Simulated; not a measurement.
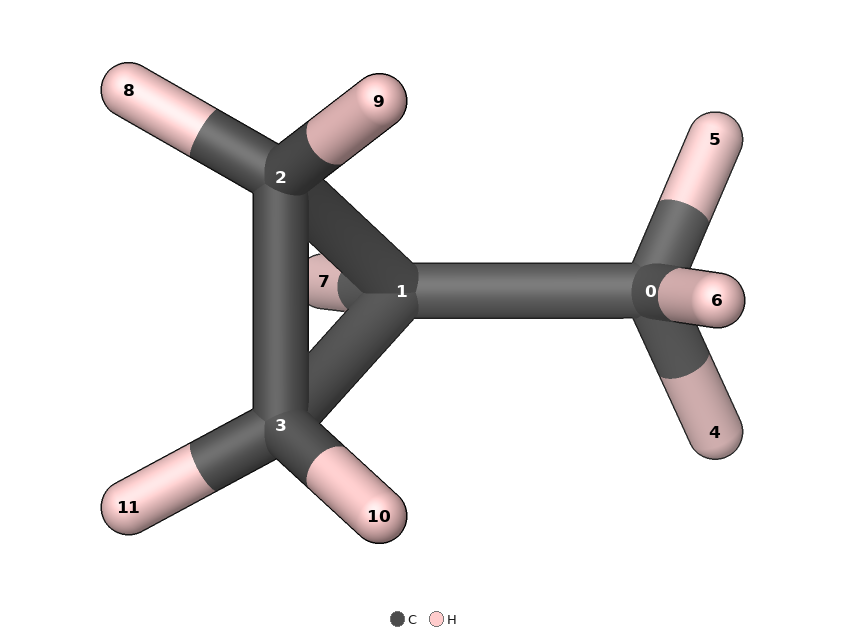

The picture shows the input geometry. Atoms are numbered from 0, in the order of the input.

The calculation was set up as follows.

```yaml
crystal:
  periodic: [false, false, false]
  atoms:
    - {symbol: C, position_ang: [-0.930132, 1.036208, -0.440432]}
    - {symbol: C, position_ang: [-0.402878, -0.134533, 0.337722]}
    - {symbol: C, position_ang: [1.045665, -0.195650, 0.710566]}
    - {symbol: C, position_ang: [0.495453, -1.131859, -0.325119]}
    - {symbol: H, position_ang: [-1.829369, 0.769646, -1.002827]}
    - {symbol: H, position_ang: [-1.181004, 1.872864, 0.217621]}
    - {symbol: H, position_ang: [-0.184079, 1.390692, -1.157213]}
    - {symbol: H, position_ang: [-1.092113, -0.541311, 1.071525]}
    - {symbol: H, position_ang: [1.317360, -0.603468, 1.676280]}
    - {symbol: H, position_ang: [1.683127, 0.612877, 0.371618]}
    - {symbol: H, position_ang: [0.763138, -0.952530, -1.360079]}
    - {symbol: H, position_ang: [0.391931, -2.178136, -0.065661]}
basis:
  gaussian: {orbitals: def2-SVP}
hamiltonian: {xc: {name: PBE}, dispersion: d3bjatm}
md: {timestep: 1 fs, n_steps: 20, ensemble: nvt_nose_hoover, temperature: 500, initial_velocities: maxwell_boltzmann, seed: 601}
```

It was started with:

```sh
dft run in.yaml --threads 2 --pin off --events-out ev --progress --plain --max-ram 4352MiB
```

Output (its end):

```
mean field -4268.28290375 eV, -156.8565035666 hartree, gradient 2.6e-5 eV, S^2 0.000000; 1 other end points of the search recorded, 0 dependent functions left out
the calculation of the forces begins
reference -4268.28293600 eV, -156.8565047520 hartree; 16, 16 occupied and 80, 80 virtual orbitals, 1096 factors
md step    20: t =    20.00 fs  T =   222.8 K  F+E_penalty+E_count = -4268.48287066 eV  E_kin = 0.287995 eV  conserved = -4268.20049937 eV  (47 SCF iters, 3 dispersion substeps)
Total energy: -4268.48290292 eV, -156.8638534006 hartree
Atom 0 at    -1.012132     1.124912    -0.430363 Å, force    -0.020690    -1.602938     1.100322 eV/Å
Atom 1 at    -0.379708    -0.118391     0.267025 Å, force     1.342907     1.503847    -0.317078 eV/Å
Atom 2 at     1.093255    -0.210442     0.719307 Å, force    -0.770705    -1.409853     1.218326 eV/Å
Atom 3 at     0.515450    -1.210207    -0.290805 Å, force    -0.212862     1.049072     0.579950 eV/Å
Atom 4 at    -1.805569     0.685111    -1.038472 Å, force    -0.816990     0.160472    -0.270985 eV/Å
Atom 5 at    -1.450069     1.844480     0.333277 Å, force     0.516393    -0.473407    -0.730510 eV/Å
Atom 6 at    -0.349945     1.574327    -1.146188 Å, force     0.863773     0.856664    -0.496459 eV/Å
Atom 7 at    -1.095247    -0.447213     0.984422 Å, force    -0.669249    -0.792260     1.131025 eV/Å
Atom 8 at     1.359173    -0.615003     1.739072 Å, force    -0.515794     0.331834    -0.531236 eV/Å
Atom 9 at     1.866440     0.501683     0.418244 Å, force    -0.053579     0.289550    -0.557081 eV/Å
Atom 10 at     0.955311    -1.045742    -1.248669 Å, force     0.191038     0.026820    -1.434139 eV/Å
Atom 11 at     0.284555    -2.266494    -0.081018 Å, force     0.145757     0.060199     0.307863 eV/Å
Dipole moment:    -0.032175     0.000698    -0.018098 e Å
```

The run converged.

Timing: the calculation behind this (12 atoms in its input) took 34 s (wall time) on 2 threads of Arm Neoverse V1. The host was shared, so the time is rough. The program was a development build.
